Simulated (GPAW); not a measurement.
# Deformation density of monolayer HfSO

Monolayer HfSO (HfS₂ with one face made of O), with a = 3.417 Å in the plane. Plotted is the PBE density from GPAW (a 600 eV cutoff and 9 × 9 × 1 k-points) minus the superposed densities of free spherical atoms, in a plane that holds the shortest Hf–O distance. The geometry is the one relaxed with PBE. Red marks more electrons than in the free atoms, blue fewer; grey discs hide the 0.65 Å about each nucleus in or near the plane.

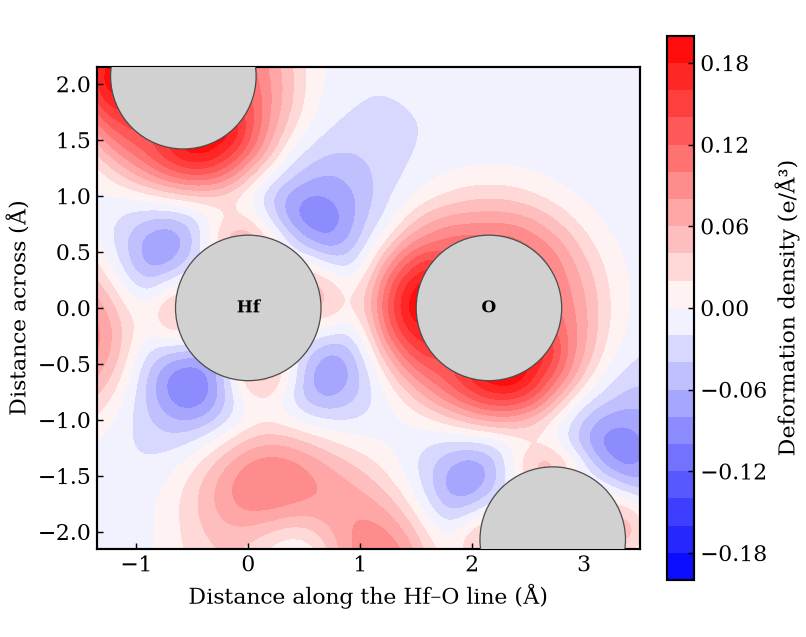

Hf and O are 2.15 Å apart. Halfway between them the deformation density is 0.048 e/Å³. Counted over the region closer to an atom than to any other, the charges are O −0.27 e, S −0.24 e and Hf +0.51 e (positive where electrons were lost).

Values given without a source come from calculations.

Measured cost: 17 s on 4 MPI ranks of Arm Neoverse N1, shared host (GPAW, SCF and density, PBE, HfSO, 3 atoms, k-mesh 9×9×1, cutoff 600 eV).
